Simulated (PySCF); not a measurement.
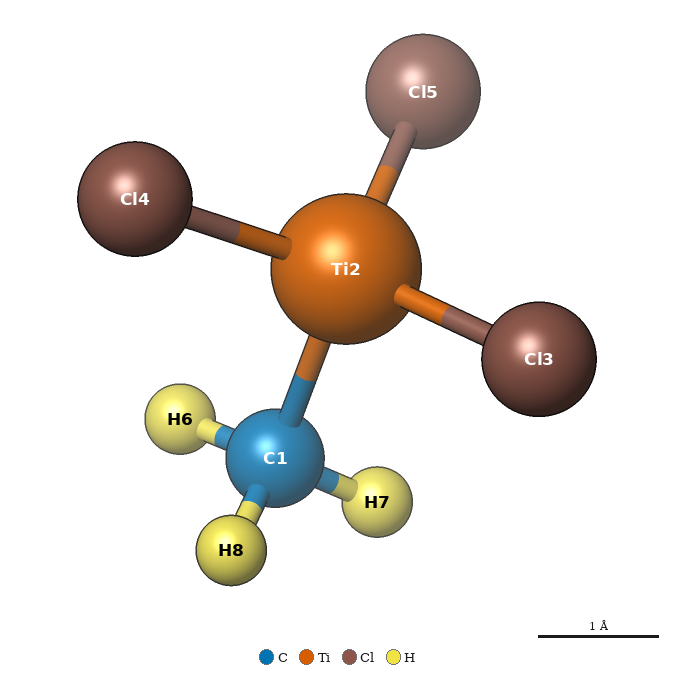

Orthographic view. Depth is shown by fading: the farther an atom, the more it takes the colour of the background. Charge 0, singlet. Computed geometry: PBE0-D3(BJ)/def2-TZVP optimisation. No frequency run is at hand to confirm it as a minimum.

Write a Z-matrix (Å, degrees) in the order of the atom numbers, with these reference atoms: 2 to 1; 3 to 2, 1; 4 to 2, 1, 3; 5 to 2, 1, 4; 6 to 1, 2, 4; 7 to 1, 6, 2; 8 to 1, 6, 7.

```
C  
Ti   1   2.022
Cl   2   2.177   1   104.9
Cl   2   2.177   1   104.6   3  -120.2
Cl   2   2.178   1   105.1   4  -119.9
H    1   1.093   2   108.4   4    61.6
H    1   1.094   6   110.5   2  -118.8
H    1   1.094   6   110.5   7  -122.6
```

Run time: the PBE0-D3(BJ)/def2-TZVP geometry optimisation behind this (8 atoms in its input) needed 3.7 min on one thread of Intel Xeon Platinum 8175M, with a peak memory of 0.82 GiB. The host was shared with other jobs.
